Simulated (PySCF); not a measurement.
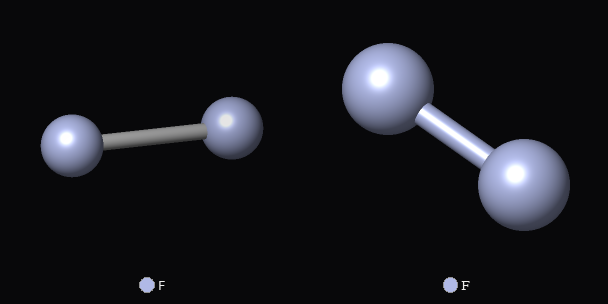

The same structure drawn twice, from different directions.

The geometry was computed by an optimisation with B3LYP/def2-SVP.

Q: Count the atoms of each element.

A: F2, 2 atoms: 2 fluorine.

Q: Give the symmetry (Schoenflies symbol).

A: D∞h.

Q: What is its SMILES?

A: FF

Q: Count the bonded pairs by element.

A: 1 F–F.

Time and hardware: the run behind this (2 atoms in its input) needed 2.6 s of wall time on one thread of Arm Neoverse N1. The host was shared with other jobs.
